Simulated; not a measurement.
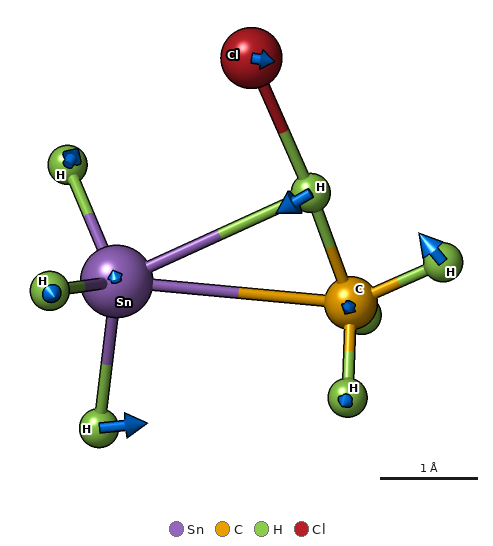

This is a constrained relaxation of CH$_{7}$ClSn. The starting structure is drawn; blue arrows show the displacements, magnified 5 times. The two geometries are superimposed by the best rigid fit.

A ball-and-stick model, seen at a tilt.

The reaction that was planned forms Sn1–Cl7, C2–H6 and breaks Sn1–C2, H6–Cl7 (atoms numbered from 1 in input order).

Method: RKS PBE0-D4/def2-SVP. (held fixed: the distance between atoms 1 (Sn) and 7 (Cl), the distance between atoms 2 (C) and 6 (H), the distance between atoms 1 (Sn) and 2 (C), the distance between atoms 6 (H) and 7 (Cl), counting from 1; force threshold 0.04 eV/Å; at most 150 steps)

> Atoms of which element are displaced furthest, and by how much?

Hydrogen: up to 0.10 Å, against 0.05 Å for chlorine.

> Describe the change and its energy.

The energy falls by 0.064 eV in 3 geometry steps. Largest force component left free by the constraints: 0.42 eV/Å at the start, 0.033 eV/Å at the end. The largest move after the best rigid fit is that of an H atom, 0.10 Å. By element the largest moves are H 0.10 Å, Cl 0.05 Å, C 0.03 Å, Sn 0.03 Å. Near-neighbour distances that change, for instance: H–Sn 2.294 → 2.201 Å, H–Sn 1.673 → 1.696 Å, C–H 1.089 → 1.099 Å, H–Sn 1.721 → 1.729 Å. Bond angles that change, for instance: Sn–C–H 147.1° → 141.0°, C–Sn–H 92.0° → 87.0°, Sn–C–H 67.7° → 63.7°. The run took 16 s on 4 threads of Intel Xeon @ 2.50GHz (shared host).
